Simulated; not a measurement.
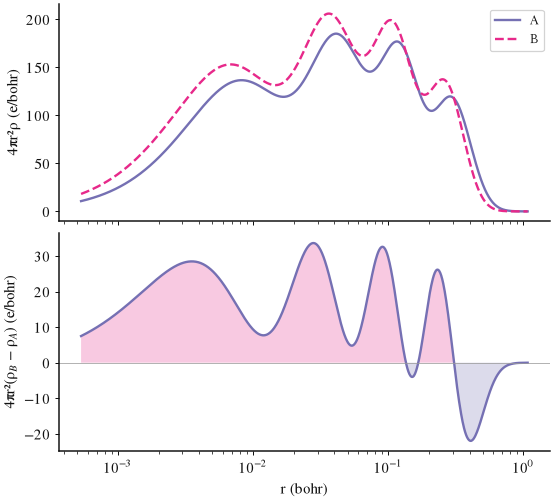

Two nuclei with the same 58 electrons, [Kr] 4d10 4f12 (high spin), were computed: No⁴⁴⁺; Pu³⁶⁺. Level of theory: scalar-relativistic Kohn-Sham, r2SCAN, spin-polarised, spherical densities, finite nucleus. Computed with the in-house radial solver.

The plot shows both radial densities and the radial density of run B less that of run A; on the logarithmic r axis, areas aren't charges.

**Which run is A and which is B? Where does the charge move?**

A is Pu³⁶⁺; B is No⁴⁴⁺. B holds 4.8 electrons more than A where the difference is positive (most at r = 0.028 bohr) and 4.8 electrons fewer where it is negative (most at r = 0.41 bohr), with no net change. The larger nuclear charge draws every shell in.

Of two timed runs behind this, the shorter needed 0.21 s of wall time and the longer 0.23 s, on one thread (processor not recorded).
